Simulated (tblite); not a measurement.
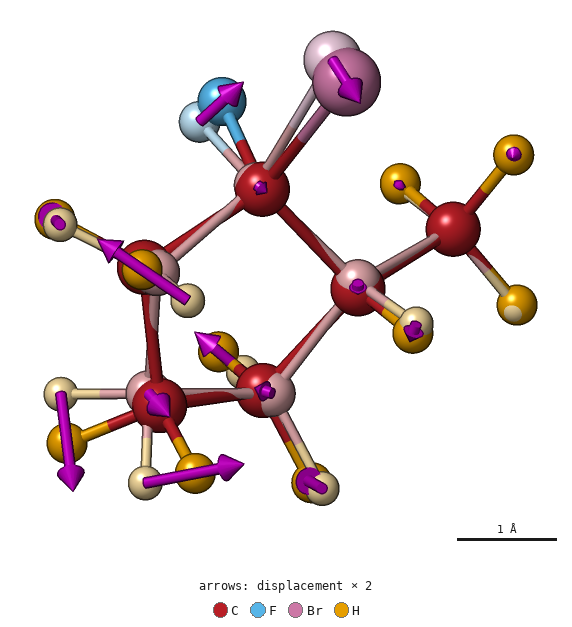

A relaxation of C6H10BrF. The starting structure is drawn faded, the final one solid; purple arrows show the displacements, 2 times their true length. The two geometries are superimposed by the best rigid fit.

Style: ball-and-stick. Shown at a tilt.

The calculation used tblite, GFN2-xTB geometry optimisation, gas phase. 

Q: Atoms of which element are displaced furthest, and by how much?

A: Hydrogen: up to 0.63 Å, against 0.33 Å for fluorine.

Q: Describe the change and its energy.

A: The energy falls by 0.112 eV in 86 geometry steps. The largest move after the best rigid fit is that of an H atom, 0.63 Å. Largest moves by element: H 0.63 Å, F 0.33 Å, Br 0.33 Å, C 0.22 Å. Some distances before and after: Br–C 1.936 → 1.973 Å, C–C 1.518 → 1.538 Å, C–C 1.531 → 1.520 Å, C–H 1.106 → 1.095 Å. Bond angles that change, for instance: F–C–Br 110.4° → 105.2°, C–C–C 111.3° → 115.2°, C–C–C 103.1° → 106.8°. Among other motions, torsion angles change about C–C by about 35°, C–C by about 30°, C–C by about 25°. Cost: 0.62 s on 1 thread of Arm Neoverse V1, on a shared host.
